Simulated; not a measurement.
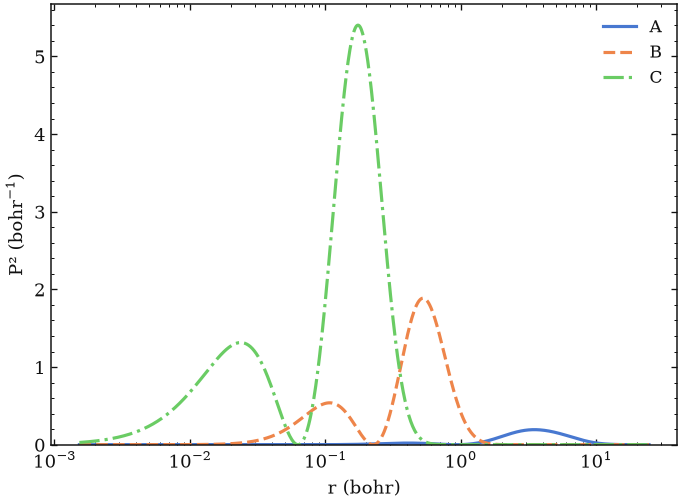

Atomic arsenic (As); electrons: [Ar] 3d10 4p3 4d2. Computed with the in-house radial solver: non-relativistic Kohn-Sham, PBEsol, spin-unpolarised, spherical densities, point nucleus.

```
Z 33
configuration [Ar] 3d10 4p3 4d2 4s0 5p0
relativity non-relativistic
functional pbe_sol,pbe_sol
spin unpolarised
nucleus point
```

The plot shows the radial probability densities P² of 3p, 4d and 2s.

Which curve belongs to which orbital?

Answer. A is 4d; B is 3p; C is 2s. 2s: outer maximum at 0.174 bohr, ⟨r⟩ = 0.207 bohr, 1 node, eigenvalue −1458 eV; 3p: outer maximum at 0.525 bohr, ⟨r⟩ = 0.622 bohr, 1 node, eigenvalue −143.9 eV; 4d: outer maximum at 3.48 bohr, ⟨r⟩ = 5.02 bohr, 1 node, eigenvalue −1.06 eV.

The run behind this took 0.07 s of wall time on one thread (processor not recorded).
